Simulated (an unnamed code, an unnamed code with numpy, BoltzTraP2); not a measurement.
## Lu2PN (invented, CuAu-ordered zincblende type): hole mobility, acoustic against temperature, fitted and tested on a withheld row

System: Lu2PN (invented, CuAu-ordered zincblende type), 1 N, 1 P and 2 Lu in the cell, space group P-4m2. Cell as run: a = 3.991, b = 3.991, c = 5.542 Å, angles 90.0, 90.0, 90.0°, 4 atoms. From the study “What limits the mobility in Lu2PN (invented, CuAu-ordered zincblende type)”.

Method: DFT PBE, scalar-relativistic, plane waves, PAW (unnamed code). Settings shared by all rows: cutoff 420 eV. The relaxation-time mobilities include in-scattering, computed again from the inputs after a first pass without it. The continuum model cannot tell whether a carrier traps itself on a few atoms, as holes do in many halides and oxides. Two models stand side by side: the polaron model dresses the carrier and counts polar modes alone, while the relaxation-time model keeps the bare mass and adds acoustic and impurity scattering, so their mobilities need not agree. Hellwarth's formula also reads low where kT is well under the phonon energy, by about 3kT/2ħω. These are closed-form models on parabolic, isotropic bands, good for trends.

Models at n = N_ionised = 1e16 cm^-3; no intervalley or optical deformation scattering.

Computed values, one withheld:

```csv
temperature (K),"hole mobility, acoustic (cm²/Vs)"
100,328.0
150,178.0
200,?
300,63.1
400,41.0
500,29.3
700,17.7
```

Q: Fit the rows given and predict the hole mobility, acoustic at temperature = 200 K.

**Law.** Phonon-limited mobilities often follow a power of the temperature over a limited range, a straight line of ln μ against ln T. Only rows from 200 K up are used. In symbols, ln μ = c0 + c1 ln T, with hole mobility, acoustic in cm²/Vs.

**Fit.** Least squares on 4 rows: the means are 6.11525 for ln T and 3.52738 for ln μ; the sums about the means are Sxx = 0.384441 and Sxy = -0.576872. So c1 = Sxy/Sxx = -1.5005 and c0 = 3.52738 − c1 × 6.11525 = 12.704.

```csv
temperature (K),ln T,ln μ,computed,fit,computed − fit
300,5.7038,4.1447,63.1,63.15,-0.05
400,5.9915,3.7136,41.0,41.01,-0.01
500,6.2146,3.3776,29.3,29.34,-0.04
700,6.5511,2.8736,17.7,17.71,-0.01
```

The exponent is c1 = -1.5, so μ goes as T^-1.5 over this range. This recovers the T^(−3/2) law that the deformation-potential formula has built in.

**Prediction.** At temperature = 200 K, ln T = 5.2983, the fit gives ln μ = 4.7539, so the law predicts 116.04 cm²/Vs. The computed value is 116.0 cm²/Vs, within one unit of its last digit of the prediction. The row lies beyond the fitted rows, so this is an extrapolation.

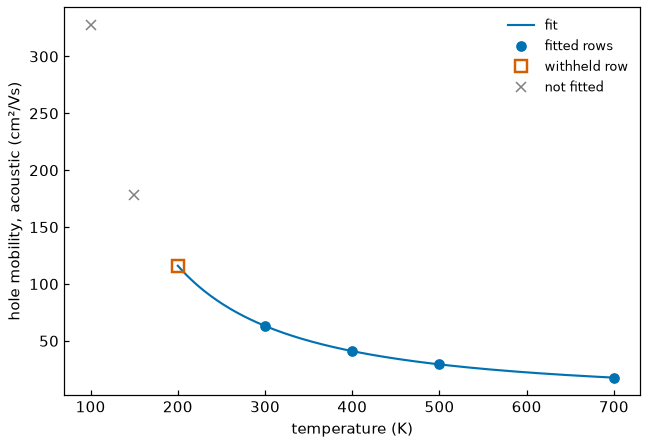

The rows, the fitted law and the withheld row.

Measured cost of this study's runs, whether or not they are used above (Lu2PN, 4 atoms), all on 2 threads of Arm Neoverse V2, shared host:

| program | run | level | k-mesh | cutoff | dense mesh | runs | wall time |
| --- | --- | --- | --- | --- | --- | --- | --- |
| unnamed code | SCF | PBE | 4×4×4 | 420 eV | – | 1 | 4.8 s |
| unnamed code | cell relaxation | PBE | 4×4×4 | 420 eV | – | 1 | 34 s |
| unnamed code | cell relaxation | PBE | 10×10×6 | 420 eV | – | 2 | 1.8 to 2.2 min each |
| unnamed code | SCF | PBE | 10×10×6 | 420 eV | – | 2 | 18 to 19 s each |
| unnamed code | SCF, dense-mesh levels and bands, from a saved state | PBE | 10×10×6 | 420 eV | 14×14×10 | 1 | 55 s |
| unnamed code | SCF and states at listed k-points, from a saved state | PBE | 10×10×6 | 420 eV | – | 1 | 41 s |
| BoltzTraP2 | BoltzTraP2 interpolation and integration | PBE | – | – | 14×14×10 | 1 | 3.5 s |
| unnamed code | relaxation of atoms and states at listed k-points | PBE | 8×8×6 | 420 eV | – | 6 | 47 s to 1.7 min each |
| unnamed code | SCF | PBE | 8×8×6 | 420 eV | – | 1 | 21 s |
| unnamed code | DFPT phonons | PBE | 10×10×6 | 420 eV | – | 1 | 17 min |
| unnamed code | SCF | PBE, spin-orbit | 10×10×6 | 420 eV | – | 1 | 2.4 min |
| unnamed code | SCF, dense-mesh levels and bands, from a saved state | PBE, spin-orbit | 10×10×6 | 420 eV | 12×12×10 | 1 | 5.3 min |
| unnamed code | SCF and states at listed k-points, from a saved state | PBE, spin-orbit | 10×10×6 | 420 eV | – | 1 | 4.3 min |
| BoltzTraP2 | BoltzTraP2 interpolation and integration | PBE, spin-orbit | – | – | 12×12×10 | 1 | 4.6 s |

[Launcher and loader lines and one remark on files are left out of these logs.]

[Logs are printed without paths, hosts, clocks, repeated set-up lines and the standing remarks that a program may print on its own settings, such as how far it seeks lower states.]

[Hosts, paths, dates, database ids (printed as entryN), source tags and the programs' standing remarks are cut or masked in the printed files.]
